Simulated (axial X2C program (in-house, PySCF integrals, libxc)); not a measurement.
Relativistic diatomic calculation, with input and output: BhO⁺

System: BhO⁺, single determinant with Ω = 1.
Method: PBE0, two-component X2C with atomic mean-field Coulomb and Gaunt terms, Bh dyall-cv3z, O dyall-av3z (cores contracted) (axial X2C program (in-house, PySCF integrals, libxc)).

Outcome:

- outcome: not converged in a step after the SCF shown
- hardware: 1 thread of Arm Neoverse V1, 24 GiB of memory available, shared host
- wall time: 19 s
- peak memory: 0.82 GiB

Diagnosis:

The SCF whose log is shown converged, but a later step did not. The run therefore gave no full result.

The input:
```
{"zs": [107, 8], "q": 1, "bas": ["dyall-cv3z", "dyall-av3z"], "levels": ["PBE0", "HF", "PBE50"], "cc": true, "r0": 1.85, "thr": -1.0, "nmax": 90, "npts": 10, "nst": 2, "ntry": 6}
```

The line is the task of a batch: nuclear charges, charge, bases, the levels to run, a first guess of the distance and further settings. This report covers PBE0 with spin-orbit coupling. The log is that of the reference distance 1.671 Å.

Launched within a batch (the task file carries these settings):
```bash
python <driver script> task.json out
```

The program's output:
```
two-component X2C + atomic mean field  PBE0
basis functions 275  fitting functions 1224  grid points 5074
iter        total energy     max residual
   1     -41786.241793709     7.72e+00
   2     -41786.281440573     3.01e-03
   3     -41786.281444334     2.78e-03
   4     -41786.281444614     3.01e-04
   5     -41786.281445828     4.83e-04
   6     -41786.281445922     1.71e-04
   7     -41786.281445960     2.99e-05
   8     -41786.281445962     1.87e-05
converged
one-electron -56773.62224526  Coulomb 15432.84301732  exact exchange -162.59899610  xc functional -501.22824656  nuclear repulsion 271.08060595  atomic mean-field constant -52.75558131
```

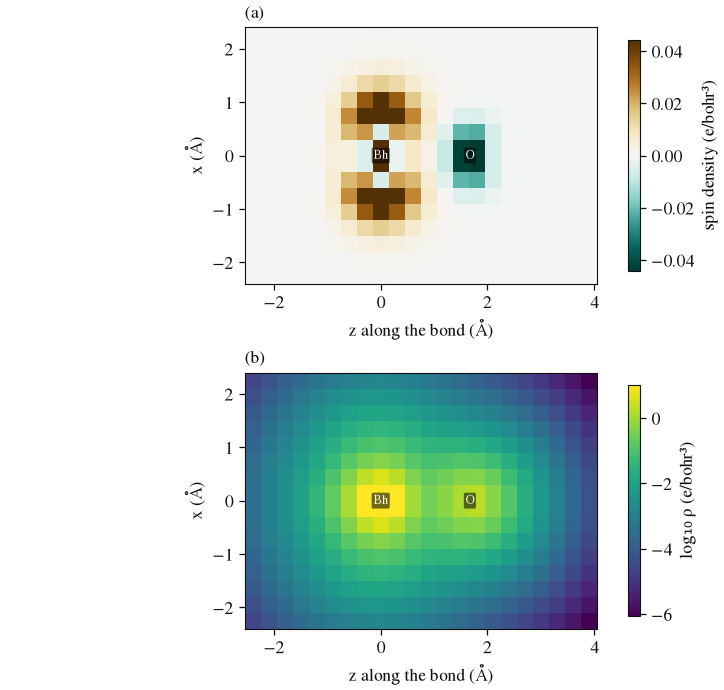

Figure 1. (a) spin density; (b) electron density on a logarithmic scale, in a plane that holds the axis, at 1.67 Å, on points 0.3 Å apart (one half computed, the other mirrored); the structure near the nuclei is finer than these points.

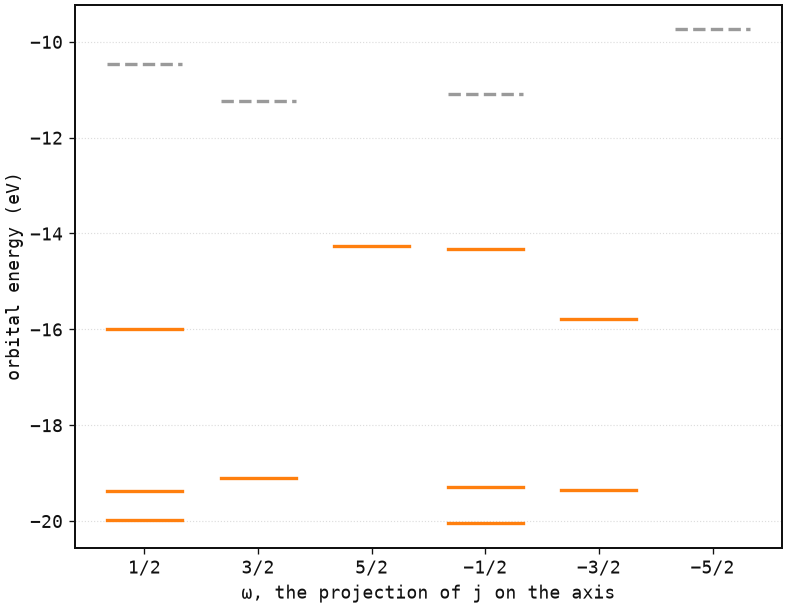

Figure 2. Orbital energies near the frontier at 1.67 Å, filled (solid) and empty (dashed). The highest filled spinor (5/2; 98 % Bh d) lies at −14.26 eV, the lowest empty one (3/2; 89 % Bh d, 6 % O p) at −11.24 eV.
